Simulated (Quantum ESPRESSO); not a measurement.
# Band gap under strain: 1T-BiSI monolayer

Runs of 1T-BiSI monolayer, by PBE in Quantum ESPRESSO; each point is a run of its own. Spin–orbit coupling is left out, which changes the bands of Bi strongly.

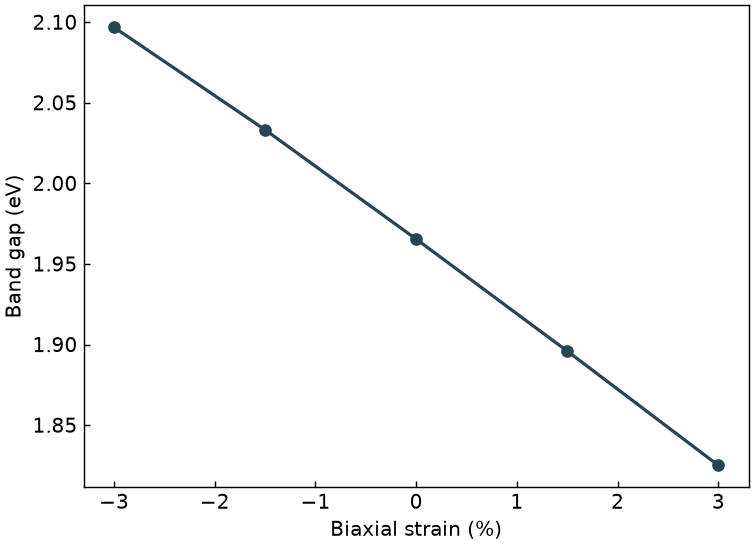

The gap is 1.97 eV in the starting cell, from which the strain counts, 2.10 eV at −3 % and 1.82 eV at +3 %. The gaps are taken between the mesh's k-points, so a finer mesh can make them a little smaller.

| Biaxial strain (%) | Band gap (eV) |
| --- | --- |
| −3 | 2.10 |
| −1.5 | 2.03 |
| 0 | 1.97 |
| 1.5 | 1.90 |
| 3 | 1.82 |

Unless a measurement is named, the values are calculated.

The run (Quantum ESPRESSO, whole script of 5 runs, PBE, BiSI, k-mesh 12×12×1, cutoff 40 Ry) took 6.1 min on 2 MPI ranks of Arm Neoverse V1, shared host.

[This study's Quantum ESPRESSO runs used version 7.5.]
